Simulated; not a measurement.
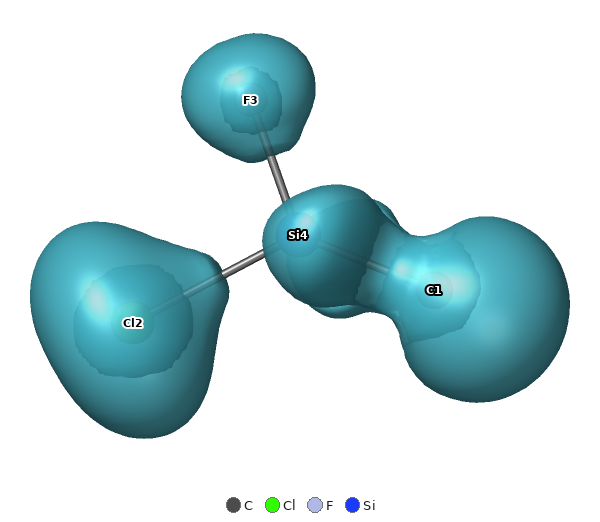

The picture shows: CClFSi (SMILES [C]#[Si-](F)Cl) (charge −1, doublet). Isosurface of the electron localisation function at 0.75 (cyan), seen across its widest extent. Core shells and regions of very low density are left out.

Geometry: BLYP-D3(BJ)/def2-SVPD.

Level of theory: isolated molecule in a Gaussian basis; Kohn-Sham density functional theory, functional PBE0.

The calculation's input:

```
crystal:
  periodic: [false, false, false]
  atoms:
    - {symbol: C, position_ang: [-0.652960, -0.050846, 0.826637]}
    - {symbol: Cl, position_ang: [1.925335, 0.073576, -1.713491]}
    - {symbol: F, position_ang: [0.554208, -2.444895, -0.860476]}
    - {symbol: Si, position_ang: [0.389513, -0.815939, -0.365932]}
basis:
  gaussian:
    orbitals: def2-TZVPD
hamiltonian:
  xc: pbe0
total_charge: -1
magnetization:
  spin_polarized: true
  initial_magnetization: 1
output: {forces: true, orbitals: {seedname: orbitals}}
```

Launched as:

```sh
dft run input.yaml --threads 2 --pin off --max-ram 4350MiB --events-out events.jsonl --progress --plain --runs-dir runs
```

> What do the ELF domains correspond to?

The surface consists of one region on Cl in which the atom's valence shell and bonds are merged, one region wrapped around F (its lone pairs, merged into a ring or cap) and one joined region spread over several atoms (C, Si), in which their bonds and any lone pairs are merged.

Values along some short contacts:
Si–F (1.71 Å): the ELF peaks at about 0.85 in the valence shell of F, 0.6 Å from its nucleus, and is about 0.50 at the midpoint. C–Si (1.76 Å): the ELF peaks at about 0.80 between the atoms; localised, covalent bonding.

Cost: the run behind this (4 atoms in its input) took 6.3 s of wall time on 2 threads of Intel Xeon 6975P-C (Granite Rapids). The host was shared, so the time is rough. The program was a development build.
